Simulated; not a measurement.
## Scatterers in a linear Au chain

Aim: how strongly do single defects scatter electrons in this chain?

Main program and level: unnamed code; DFT LDA, plane waves, PAW; relaxation of a chain's period, in the first sound run; inputs show where later runs differ.

### Step 1. Starting point

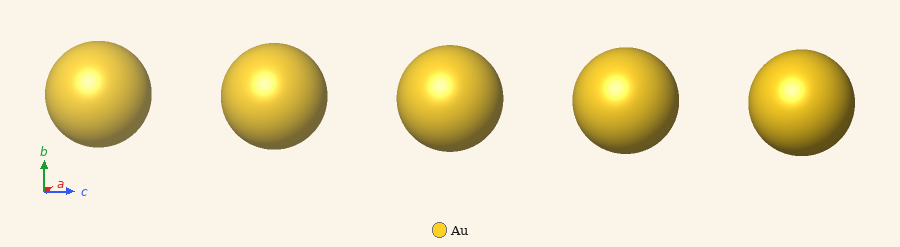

The starting structure, seen from the side, with the c axis across the page (gold yellow). 1×1×4 cells are drawn. Some periodic images of atoms are drawn too.

The cell holds 1 atom: 1 Au. Its edges and angles: a = 7.500 Å, b = 7.500 Å, c = 2.530 Å, α = 90.0°, β = 90.0°, γ = 90.0°. Vacuum lies along a and b. The structure's axis is c.

### Step 2. Relaxing the period

Band widths follow the bond lengths, so the chain is relaxed first. The atoms and the third cell vector are free; the box across stays fixed as vacuum. Moments are seeded so that a magnetic state can form if it lies lower. A Fermi-Dirac smearing is set since the result may be a metal. The pressure printed is a third of the stress's trace over the whole box, vacuum included; only the stress along the axis is relaxed.

The input, input.yaml:

```yaml
crystal:
  lattice:
    - [7.5, 0.0, 0.0]
    - [0.0, 7.5, 0.0]
    - [0.0, 0.0, 2.5296]
  atoms:
    - { symbol: Au, position: [0.5, 0.5, 0.0], spin: 0.5 }
magnetization:
  spin_polarized: true
kpoints:
  mp_grid: { grid: [1, 1, 32] }
scf:
  occupations: { method: fermi_dirac, width: 0.05 }
hamiltonian:
  xc: lda
relax:
  cell: { fix: [a, b, alpha, beta, gamma] }
  max_steps: 60
```

Started as:

```console
dft run input.yaml --threads 4 --pin off --max-ram 8192MiB --backend cpu --events-out ev --progress --plain --runs-dir out
```

Numbers of over 12 decimals in the logs are rounded to 6 here.

Output:

```text
Engine: dft, x86_64-unknown-linux-gnu
Pseudopotentials: kind: paw
Pseudopotential: Au, paw, valence charge 19, recommended cutoff 420 eV (normal), Au.paw
Functional definition: SPW92
  exchange = slater_x
  correlation = pw_c
Crystal: 1 atoms, lattice volume = 142.290 Å³
Basis set: ecut = 420 eV, 2777 PW (Γ)
Bands: 14, of which v1, the nominal top of the filled ones, is band 10 counted from 1 (9 counted from 0)
Symmetry: 16 space group operations
Space group: P4/mmm (ITA 123), of the structure as read, at distance tolerance 5.2e-5 Å
Magnetic group: BNS 123.339 (UNI 999), of the structure as read, at distance tolerance 5.2e-5 Å
k-points: 17 of 32
Non-local potential: Au, projectors of the file, l = 0: 3, l = 1: 2, l = 2: 2, l = 3: 1
PAW form: soft (Blöchl's): semilocal exchange-correlation on the pseudo side does not see the compensation charge
PAW frozen core: Au, regenerated for the run's functional, and the local potential with it (the file was generated under x = pbe(κ = 0.804, μ = 0.219515), c = pbe(β = 0.066725))
PAW one-centre angular grid: Au, 590 points (default); XC on 64 Gauss nodes
Initial density: superposition of atomic densities (neutral atoms: chi_scale 0, normalization atom)
Starting moments: Σ|m| = 0.5 μB on 1 of 1 site
Initial wavefunctions: pseudopotential atomic-orbital guess
Functional: x = slater, c = lda
SCF iter   1: F=—  HF=-12862.926745 eV  |F-HF|=—  |Δ(HF+E_count)|=         —  Δρ=1.67e-2 (↑1.67e-2 ↓1.06e-2)  dr2=9.15e-1  dr2_m=5.85e-2  M=0.226 μB ∫|m|=0.238 μB  β_m=0.30  ethr=3.10e-3  ⟨swp⟩=5.6  Hψ=2543  notcnv=0
preconditioner: auto → LDOS  [metal: Δε(μ)=0.043 eV  Ē_g=7.973 eV  σ=0.050 eV  W_gap=0.21  n_scr=20 (ndim 8)  ℏωp=10.3 eV  f_vac=0.721  D(μ)=1.62/eV (n_scr^D=8)]
spin=Collinear: LDOS preconditioning applied to the charge; magnetization (m = ρ↑ − ρ↓) channel mixes plain (no charge-response kernel on spin).
SCF iter   2: F=—  HF=-12862.768121 eV  |F-HF|=—  |Δ(HF+E_count)|=   1.59e-1  Δρ=9.26e-3 (↑9.26e-3 ↓5.87e-3)  dr2=1.81e-1  dr2_m=3.62e-2  M=0.187 μB ∫|m|=0.197 μB  β_m=0.30  ethr=3.10e-3  ⟨swp⟩=2.0  Hψ=854  notcnv=0  defer=9
preconditioner: auto → Resta (q_TF=auto, 1.951 Å⁻¹)  ε∞=2.5  [insulator: Δε(μ)=0.152 eV  Ē_g=8.316 eV  σ=0.050 eV  W_gap=0.64  n_scr=20 (ndim 8)  ℏωp=10.3 eV  f_vac=0.723  D(μ)=1.31/eV (n_scr^D=8)  ε∞_Penn≈2.5  vacuum switching on, ρ_ref=5.0e-3 e/Å³]
spin=Collinear: Resta preconditioning applied to the charge; magnetization (m = ρ↑ − ρ↓) channel mixes plain (no charge-response kernel on spin).
SCF iter   3: F=—  HF=-12862.730165 eV  |F-HF|=—  |Δ(HF+E_count)|=   3.80e-2  Δρ=4.87e-3 (↑4.38e-3 ↓4.87e-3)  dr2=1.05e-2  dr2_m=2.31e-2  M=0.162 μB ∫|m|=0.166 μB  β_m=0.30  ethr=9.55e-4  ⟨swp⟩=2.1  Hψ=753  notcnv=0  defer=9
SCF iter   4: F=—  HF=-12862.736387 eV  |F-HF|=—  |Δ(HF+E_count)|=   6.22e-3  Δρ=4.58e-3 (↑3.01e-3 ↓4.58e-3)  dr2=1.05e-2  dr2_m=1.67e-2  M=0.132 μB ∫|m|=0.133 μB  β_m=0.30  ethr=5.55e-5  ⟨swp⟩=2.1  Hψ=1066  notcnv=0  defer=9
SCF iter   5: F=—  HF=-12862.735636 eV  |F-HF|=—  |Δ(HF+E_count)|=   7.51e-4  Δρ=2.52e-3 (↑2.52e-3 ↓2.37e-3)  dr2=1.64e-4  dr2_m=7.76e-3  M=0.135 μB ∫|m|=0.136 μB  β_m=0.30  ethr=5.55e-5  ⟨swp⟩=2.1  Hψ=624  notcnv=0  defer=9
SCF iter   6: F=—  HF=-12862.736690 eV  |F-HF|=—  |Δ(HF+E_count)|=   1.05e-3  Δρ=2.04e-3 (↑1.86e-3 ↓2.04e-3)  dr2=1.09e-4  dr2_m=4.93e-3  M=0.123 μB ∫|m|=0.124 μB  β_m=0.30  ethr=8.63e-7  ⟨swp⟩=2.1  Hψ=741  notcnv=0  defer=9
SCF iter   7: F=—  HF=-12862.737237 eV  |F-HF|=—  |Δ(HF+E_count)|=   5.47e-4  Δρ=1.54e-3 (↑1.51e-3 ↓1.54e-3)  dr2=3.46e-6  dr2_m=3.04e-3  M=0.115 μB ∫|m|=0.115 μB  β_m=0.30  ethr=5.72e-7  ⟨swp⟩=1.5  Hψ=554  notcnv=0  defer=9
Mixer restart at iter 7: flushing history
spin-set hold released at iteration 7 (site moments contracting): the magnetisation degrees of freedom join the quasi-Newton model from the next iteration; the mixer history was flushed
SCF iter   8: F=—  HF=-12862.737616 eV  |F-HF|=—  |Δ(HF+E_count)|=   3.79e-4  Δρ=1.26e-3 (↑1.22e-3 ↓1.26e-3)  dr2=3.63e-6  dr2_m=2.01e-3  M=0.106 μB ∫|m|=0.107 μB  β_m=0.53  ethr=1.82e-8  ⟨swp⟩=2.5  Hψ=825  notcnv=0  defer=9
SCF iter   9: F=—  HF=-12862.738453 eV  |F-HF|=—  |Δ(HF+E_count)|=   8.37e-4  Δρ=5.02e-4 (↑5.02e-4 ↓4.62e-4)  dr2=4.01e-6  dr2_m=3.03e-4  M=0.069 μB ∫|m|=0.070 μB  β_m=0.82  ethr=1.82e-8  ⟨swp⟩=3.2  Hψ=975  notcnv=0  defer=9
SCF iter  10: F=—  HF=-12862.738800 eV  |F-HF|=—  |Δ(HF+E_count)|=   3.47e-4  Δρ=3.31e-4 (↑1.08e-4 ↓3.31e-4)  dr2=1.81e-4  dr2_m=4.20e-5  M=0.030 μB ∫|m|=0.030 μB  β_m=0.72  ethr=1.82e-8  ⟨swp⟩=3.2  Hψ=954  notcnv=0  defer=9
SCF iter  11: F=—  HF=-12862.738809 eV  |F-HF|=—  |Δ(HF+E_count)|=   8.06e-6  Δρ=2.38e-4 (↑2.38e-4 ↓8.73e-5)  dr2=9.76e-5  dr2_m=2.18e-5  M=0.024 μB ∫|m|=0.024 μB  β_m=0.62  ethr=1.82e-8  ⟨swp⟩=3.0  Hψ=986  notcnv=0  defer=9
SCF iter  12: F=—  HF=-12862.738825 eV  |F-HF|=—  |Δ(HF+E_count)|=   1.69e-5  Δρ=9.37e-5 (↑9.37e-5 ↓3.24e-5)  dr2=1.52e-5  dr2_m=3.27e-6  M=0.009 μB ∫|m|=0.009 μB  β_m=0.73  ethr=1.82e-8  ⟨swp⟩=2.5  Hψ=860  notcnv=0  defer=9
SCF iter  13: F=—  HF=-12862.738828 eV  |F-HF|=—  |Δ(HF+E_count)|=   2.68e-6  Δρ=1.82e-5 (↑1.82e-5 ↓5.75e-6)  dr2=6.13e-7  dr2_m=1.10e-7  M=0.002 μB ∫|m|=0.002 μB  β_m=0.84  ethr=1.82e-8  ⟨swp⟩=2.0  Hψ=749  notcnv=0  defer=9
SCF iter  14: F=—  HF=-12862.738828 eV  |F-HF|=—  |Δ(HF+E_count)|=   6.96e-8  Δρ=1.59e-6 (↑1.59e-6 ↓6.51e-7)  dr2=5.96e-9  dr2_m=7.40e-10  M=0.000 μB ∫|m|=0.000 μB  β_m=0.85  ethr=5.26e-10  ⟨swp⟩=2.6  Hψ=1668  notcnv=0
SCF iter  15: F=-12862.738828 eV  HF=-12862.738828 eV  |F-HF|=9.09e-12  |Δ(HF+E_count)|=  7.09e-11  Δρ=4.62e-8 (↑4.62e-8 ↓3.15e-8)  dr2=9.57e-12  dr2_m=7.56e-13  M=-0.000 μB ∫|m|=0.000 μB  ethr=3.14e-11  ⟨swp⟩=3.0  Hψ=1106  notcnv=0
WARN: the starting moments were not kept: the SCF closed with an absolute magnetisation of 2.0e-6 μB, where they sum to 0.5 μB in size (1 site). That is at most 0.1 of that sum. Measured as dr2_m measures the in/out step, that magnetisation stands 2.7e-12 eV from none, at or under the dr2_threshold of 1.0e-7 eV: it is no larger than a step whose dr2_m would equal this threshold. The system may hold no moment; this SC [...]
SCF 1 converged in 15 iterations: F = -12862.738828 eV  dr2 = 9.57e-12
  greatest PAW one-centre occupation: 1.002 electrons in one spin orbital (limit 2), on the Au atom at site 0 (counted from 0), in its partial waves of l = 0
[...]
spin=Collinear: LDOS preconditioning applied to the charge; magnetization (m = ρ↑ − ρ↓) channel mixes plain (no charge-response kernel on spin).
SCF iter   2: F=—  HF=-12862.746072 eV  |F-HF|=—  |Δ(HF+E_count)|=   5.26e-6  Δρ=3.06e-5 (↑3.06e-5 ↓2.74e-5)  dr2=4.10e-6  dr2_m=2.43e-8  M=0.000 μB ∫|m|=0.000 μB  β_m=0.45  ethr=8.23e-8  ⟨swp⟩=1.0  Hψ=476  notcnv=0
SCF iter   3: F=—  HF=-12862.746062 eV  |F-HF|=—  |Δ(HF+E_count)|=   1.03e-5  Δρ=7.26e-6 (↑7.26e-6 ↓5.85e-6)  dr2=2.31e-7  dr2_m=4.48e-9  M=0.000 μB ∫|m|=0.000 μB  β_m=0.52  ethr=2.16e-8  ⟨swp⟩=1.7  Hψ=600  notcnv=0
SCF iter   4: F=—  HF=-12862.746062 eV  |F-HF|=—  |Δ(HF+E_count)|=   7.17e-8  Δρ=2.11e-6 (↑2.11e-6 ↓2.05e-6)  dr2=1.08e-8  dr2_m=1.13e-9  M=0.000 μB ∫|m|=0.000 μB  β_m=0.67  ethr=1.22e-9  ⟨swp⟩=1.9  Hψ=605  notcnv=0
iter 5 did not close the SCF: its close was put off for a magnetic moment that had not settled (scf_convergence_deferred on its scf_iter line)
SCF iter   5: F=-12862.746062 eV  HF=-12862.746062 eV  |F-HF|=6.24e-10  |Δ(HF+E_count)|=   3.75e-8  Δρ=8.35e-7 (↑8.35e-7 ↓7.68e-7)  dr2=2.57e-10  dr2_m=6.97e-10  M=0.000 μB ∫|m|=0.000 μB  β_m=0.83  ethr=4.83e-11  ⟨swp⟩=4.0  Hψ=1379  notcnv=0
iter 6 did not close the SCF: its close was put off for a magnetic moment that had not settled (scf_convergence_deferred on its scf_iter line)
SCF iter   6: F=-12862.746062 eV  HF=-12862.746062 eV  |F-HF|=1.69e-10  |Δ(HF+E_count)|=   1.02e-9  Δρ=5.73e-7 (↑5.73e-7 ↓5.43e-7)  dr2=1.75e-11  dr2_m=3.89e-10  M=0.000 μB ∫|m|=0.000 μB  β_m=0.92  ethr=1.35e-12  ⟨swp⟩=1.6  Hψ=1383  notcnv=0
SCF iter   7: F=-12862.746062 eV  HF=-12862.746062 eV  |F-HF|=1.46e-10  |Δ(HF+E_count)|=  7.68e-10  Δρ=2.09e-7 (↑1.44e-7 ↓2.09e-7)  dr2=1.78e-10  dr2_m=3.39e-12  M=0.000 μB ∫|m|=0.000 μB  ethr=1.00e-12  ⟨swp⟩=1.3  Hψ=1426  notcnv=0
the starting moments were not kept: the SCF closed with an absolute magnetisation of 9.8e-6 μB, where they sum to 0.5 μB in size (1 site). That is at most 0.1 of that sum. Measured as dr2_m measures the in/out step, that magnetisation stands 6.4e-11 eV from none, at or under the dr2_threshold of 9.2e-9 eV: it is no larger than a step whose dr2_m would equal this threshold.
SCF 3 converged in 7 iterations: F = -12862.746062 eV  dr2 = 1.78e-10
relax step   3: F+E_penalty+E_count = -12862.74606192 eV  Δ(F+E_penalty+E_count) = -2.743e-5 eV  max|allowed force component| = 0.000e0 eV/Å  Δτ_max = 0.0000 Å  P = -0.052 GPa  Ω = 140.060 Å³  energy of the carried Pulay correction = +7.882e-5 eV  fix = [a, b, alpha, beta, gamma]  reactions: a -0.082, b -0.082 GPa  (7 SCF iters, dr2 threshold 9.18e-9 eV, accepted)
Initial wavefunctions: pseudopotential atomic-orbital guess (no wavefunctions were taken with the density)
iter 1 solved again at ethr=4.73e-7 eV; its pass at ethr=3.10e-3 eV (dr2=8.99e-5 eV) is discarded
SCF iter   1: F=—  HF=-12862.745981 eV  |F-HF|=—  |Δ(HF+E_count)|=         —  Δρ=8.96e-6 (↑8.96e-6 ↓8.94e-6)  dr2=7.66e-8  dr2_m=5.74e-12  M=0.000 μB ∫|m|=0.000 μB  β_m=0.30  ethr=4.73e-7  ⟨swp⟩=3.0  Hψ=3988  notcnv=0
eigensolver tolerance schedule: the retry pair's looser diagonalisation over-reported the residual by 1172.51 of it (diagonalisation noise at 0.22 of the residual, at the tolerance the schedule requests for it); recorded, not acted on — ethr = c·dr2/N_el stays at c = 1.0e-1
preconditioner: auto → LDOS  [metal: Δε(μ)=0.056 eV  Ē_g=8.792 eV  σ=0.050 eV  W_gap=0.27  n_scr=20 (ndim 8)  ℏωp=10.4 eV  f_vac=0.726  D(μ)=2.30/eV (n_scr^D=12)]
spin=Collinear: LDOS preconditioning applied to the charge; magnetization (m = ρ↑ − ρ↓) channel mixes plain (no charge-response kernel on spin).
SCF iter   2: F=—  HF=-12862.745975 eV  |F-HF|=—  |Δ(HF+E_count)|=   6.03e-6  Δρ=6.02e-6 (↑6.02e-6 ↓5.99e-6)  dr2=2.80e-8  dr2_m=2.69e-12  M=0.000 μB ∫|m|=0.000 μB  β_m=0.49  ethr=4.03e-10  ⟨swp⟩=2.5  Hψ=780  notcnv=0
SCF iter   3: F=—  HF=-12862.745975 eV  |F-HF|=—  |Δ(HF+E_count)|=   3.71e-9  Δρ=1.61e-6 (↑1.61e-6 ↓1.61e-6)  dr2=1.86e-9  dr2_m=2.08e-12  M=0.000 μB ∫|m|=0.000 μB  β_m=0.53  ethr=1.47e-10  ⟨swp⟩=2.1  Hψ=708  notcnv=0
SCF iter   4: F=—  HF=-12862.745975 eV  |F-HF|=—  |Δ(HF+E_count)|=   1.16e-9  Δρ=2.82e-7 (↑2.52e-7 ↓2.82e-7)  dr2=1.29e-10  dr2_m=1.56e-12  M=0.000 μB ∫|m|=0.000 μB  β_m=0.72  ethr=9.78e-12  ⟨swp⟩=2.6  Hψ=740  notcnv=0
SCF iter   5: F=-12862.745975 eV  HF=-12862.745975 eV  |F-HF|=3.64e-12  |Δ(HF+E_count)|=  8.37e-11  Δρ=4.01e-8 (↑2.61e-8 ↓4.01e-8)  dr2=1.14e-12  dr2_m=9.88e-13  M=0.000 μB ∫|m|=0.000 μB  ethr=1.00e-12  ⟨swp⟩=3.9  Hψ=2007  notcnv=0
the starting moments were not kept: the SCF closed with an absolute magnetisation of 5.7e-6 μB, where they sum to 0.5 μB in size (1 site). That is at most 0.1 of that sum.
SCF 4 converged in 5 iterations: F = -12862.745975 eV  dr2 = 1.14e-12
relax step   4: F+E_penalty+E_count = -12862.74597531 eV  Δ(F+E_penalty+E_count) = +8.661e-5 eV  max|allowed force component| = 0.000e0 eV/Å  Δτ_max = 0.0000 Å  P = -0.052 GPa  Ω = 140.060 Å³  fix = [a, b, alpha, beta, gamma]  reactions: a -0.082, b -0.082 GPa  stress off target by 8.02e-3 GPa on what of the cell is left free  SCF on the basis re-selected at this cell (its energy is not comparable with the rows above)  (5 SCF iters)
basis re-selected at this cell: Δ(F+E_penalty+E_count) = +8.661e-5 eV, ΔP = +0.000 GPa vs the last step (what re-selecting the basis moved, of the pressure what is left beyond the Pulay correction that the steps carried, after the strain that the cell walked since its last selection, with what the two solves' SCF thresholds leave and, on support functions, any second-order correction that the steps lacked; it is no measure of the basis error at this ecutwfc). This SCF's stress stands 8.02e-3 GPa from its target on what of the cell is left free (relax.cell.stress_tol is 5.00e-2 GPa) and its largest allowed force component is 0.00e0 eV/Å (relax.f_tol is 1.00e-2 eV/Å): [rest of the remark cut]
SCF converged after 5 iterations
Magnetization: 0.0000 μB (9.5000 up, 9.5000 down)
Absolute magnetization: 0.0000 μB (∫|ρ↑−ρ↓|, with the PAW one-centre terms)
Spin contamination: 0.0000 ħ² per cell (⟨S²⟩ above its minimum at these occupations)
Per-site moments (μB) at R_I (Å): [(5.1578513088928805e-6, 1.027106)]
Free energy (F): -12862.745975 eV
Harris-Foulkes:  -12862.745975 eV  (|F-HF|=3.64e-12)
Internal energy: -12862.728187 eV  (E = F + TS)
E sigma→0 (E₀):  -12862.737081 eV
Entropy (-TS):   -0.017788 eV (-17.788 meV/atom)
Fermi energy:    -3.675407 eV
--- Per-component energies (eV) ---
  E_band       = -624.126410
  E_kinetic    = 605.912245
  E_local      = -5781.837468  (includes V_loc(G=0)·N_el)
  E_nonlocal   = 82.040524
  E_hartree    = 2555.446489
  E_xc         = -224.145316
  E_vxc        = -271.641999  (∫ρ·V_xc dr)
  E_paw        = -9424.618560  (= ΣΔE_a)
  E_vpaw       = -369.493926  (= ΣTr[D̂ρ^β])
  E_aug_tail   = 0.001300  (compensation charges beyond the density's cutoff)
  E_ewald      = -676.050118
  E_core_change = 0.522718  (= ΣΔE_core)
  E_smearing   = -0.017788  (= −TS)
  E_closure    = -0.000000  (closes the sum)
  Σ components = -12862.745975   (vs F -12862.745975, Δ=0.00e0)
--- Forces (eV/Å), atoms counted from 1 ---
  atom   1  Au     0.00000000     0.00000000     0.00000000
  max |Σ_I F_I| component: 2.78e-28 eV/Å
--- Stress (GPa, compression-positive) ---
       -0.081888       0.000000       0.000000
        0.000000      -0.081888       0.000000
        0.000000       0.000000       0.008023
  P = ⅓ Tr σ = -0.0519 GPa (-0.519 kbar)
--- Relaxed structure (3 steps of the walk, 3 accepted, 1 SCFs on fresh bases) ---
  F+E_penalty+E_count = -12862.74597531 eV   max|allowed force component| = 0.000e0 eV/Å   (the final SCF, on the basis selected at the relaxed cell)
  cell:  # Å, volume = 140.0599 Å³
    - [7.5, 0.0, 0.0]
    - [0.0, 7.5, 0.0]
    - [0.0, 0.0, 2.489954]
  atoms:
    - { symbol: Au, position: [0.5, 0.5, 0.0] }
```

It took 3.3 s on 4 threads of Intel Xeon Platinum 8375C at 2.90GHz (Ice Lake), shared host; peak memory 0.44 GiB; 11 s of CPU time.

Step by step:

```csv
step,energy less that of the first step (eV),largest force component (eV/Å),pressure (GPa),volume (Å³)
1,0.0000,0.0000,-0.39,142.29
2,-0.0072,0.0000,-0.07,140.20
3,-0.0072,0.0000,-0.05,140.06
4*,-0.0071,0.0000,-0.05,140.06
```

Relaxation steps marked * repeat the geometry before them on a plane-wave basis chosen anew for their cell, so energy and pressure can jump there.

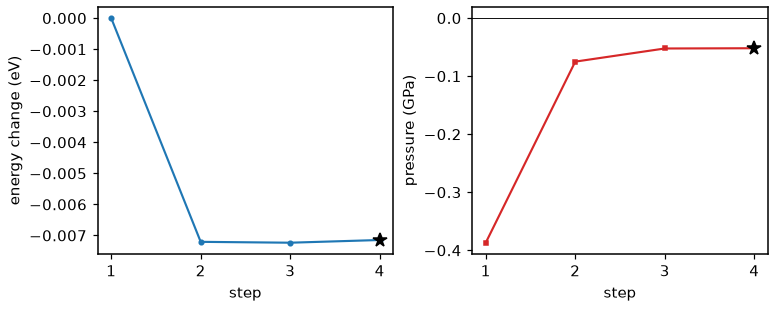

Energy and pressure along the relaxation. Stars mark steps on a basis chosen anew.

```
cell as run  before  after  change
      c (Å)   2.530  2.490  -1.6 %
```

The relaxed structure:

```cif
data_structure
_symmetry_space_group_name_H-M 'P 1'
_symmetry_Int_Tables_number 1
_cell_length_a 7.5000
_cell_length_b 7.5000
_cell_length_c 2.4900
_cell_angle_alpha 90.000
_cell_angle_beta 90.000
_cell_angle_gamma 90.000
_cell_volume 140.06
loop_
_atom_site_label
_atom_site_type_symbol
_atom_site_fract_x
_atom_site_fract_y
_atom_site_fract_z
_atom_site_occupancy
Au1 Au 0.50000 0.50000 0.00000 1
```

This step gave:

```yaml
energy_at_zero_smearing: -12862.7371 eV
cell_length_along_the_wire: 2.490 Å
```

The cell's length comes to 2.490 Å with no moment.

(Part 1 of 5 ends here.)

[Logs are printed without paths, hosts, clocks, repeated set-up lines and the standing remarks that a program may print on its own settings, such as how far it seeks lower states.]

[Hosts, paths, dates, database ids (printed as entryN), source tags and the programs' standing remarks are cut or masked in the printed files.]
